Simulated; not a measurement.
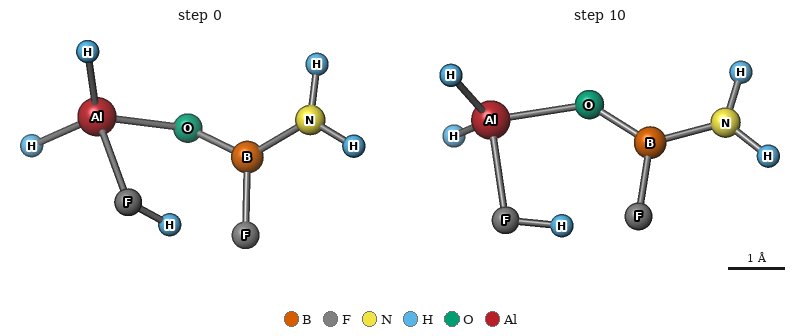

The structure of AlBNH5OF2 before (left) and after (right) a relaxation, at one scale.

Style: ball-and-stick. Shown face on.

The run was meant to prepare an end point of a later path (reaction) calculation, from a guessed geometry; whether the relaxed structure still is that end point isn't judged here.

Method: RKS PBE/def2-SVP.

Input
```yaml
crystal:
  periodic: [false, false, false]
  atoms:
    - { symbol: B, position_ang: [0.448599, 0.626703, -0.200377] }
    - { symbol: F, position_ang: [-0.335945, 0.425397, 2.221285] }
    - { symbol: "N", position_ang: [1.402182, -0.085767, -0.93954] }
    - { symbol: H, position_ang: [1.217554, -0.978885, -1.393754] }
    - { symbol: H, position_ang: [2.326499, 0.301431, -1.114067] }
    - { symbol: F, position_ang: [-0.808899, -0.026933, -0.047982] }
    - { symbol: O, position_ang: [0.570717, 1.850025, 0.395011] }
    - { symbol: Al, position_ang: [0.69452, 2.123854, 2.147002] }
    - { symbol: H, position_ang: [2.083884, 1.703646, 2.823003] }
    - { symbol: H, position_ang: [-0.261193, 3.277645, 2.697452] }
    - { symbol: H, position_ang: [-0.726816, 0.315186, 1.349767] }
basis:
  gaussian: { orbitals: def2-SVP }
hamiltonian:
  xc: pbe
relax:
  f_tol: 0.03
  max_steps: 50
```

Run as
```bash
dft run input.yaml --threads 4 --pin off --max-ram 5120MiB --backend cpu --events-out ev --progress --plain --runs-dir out
```

> Describe what moved and what it gained.

After 9 accepted moves (10 points after the start) the energy has fallen by 10.4 kcal/mol. Largest force component: 2.2 eV/Å at the start, 0.011 eV/Å at the end. The line search rejected the trial step at point 8 of the run, counted from 0. The atom that moves furthest after the best rigid fit is H9 (0.80 Å). By element the largest moves are H 0.80 Å, O 0.78 Å, F 0.72 Å, B 0.41 Å, N 0.40 Å, Al 0.14 Å. Near-neighbour distances that change, for instance: F2–H11 0.961 → 1.018 Å, B1–O7 1.366 → 1.328 Å, B1–F6 1.425 → 1.453 Å, F2–Al8 1.988 → 1.971 Å. Bond angles that change, for instance: B1–O7–Al8 125.0° → 136.1°, F2–Al8–O7 82.5° → 91.4°, F2–Al8–H10 107.1° → 103.6°. Among other motions, groups turn about B1–O7 by about 70°, O7–Al8 by about 30°. The run took 17 s on 4 threads of Arm Neoverse V1, on a shared host, peak memory 0.19 GiB.
